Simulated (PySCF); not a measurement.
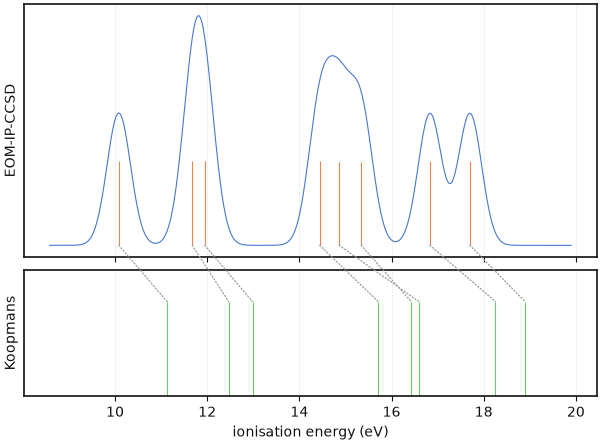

Valence photoelectron lines of B₂NH₅O, SMILES BOBN: vertical EOM-IP-CCSD/aug-cc-pVDZ (frozen core, PySCF 2.14.0, at a PBE0-D3(BJ)/def2-SVP geometry (no frequency check); 8 lines, one for each of the 8 highest orbitals, so a line of a deeper orbital can be missing among them) above, Hartree-Fock orbital energies with the sign turned below, non-relativistic; dotted lines join each line to its leading orbital. Stick heights are one-hole weights (summed over degenerate lines), not cross-sections; Gaussian width 0.60 eV.

**Do correlation and relaxation change the order of the lines?**

Yes: in order of rising energy the holes are HOMO, HOMO−1, HOMO−2, HOMO−3, HOMO−5, HOMO−4, HOMO−6, HOMO−7.

**List the lines.**

```
  hole  EOM-IP-CCSD (eV)  Koopmans (eV)  one-hole weight
  HOMO             10.08          11.13             0.95
HOMO-1             11.67          12.46             0.95
HOMO-2             11.95          12.98             0.95
HOMO-3             14.44          15.71             0.95
HOMO-5             14.86          16.59             0.93
HOMO-4             15.34          16.43             0.94
HOMO-6             16.83          18.26             0.94
HOMO-7             17.70          18.90             0.94
```

Known limits of this run: small basis, so the lines can lie some tenths of an eV too low; one conformer of a flexible molecule.

Run time: the PySCF run behind this (9 atoms in its input) took 2.6 min (wall time) on one thread of Arm Neoverse V1, with a peak memory of 2.4 GiB. The host was shared with other jobs, which can slow a run.
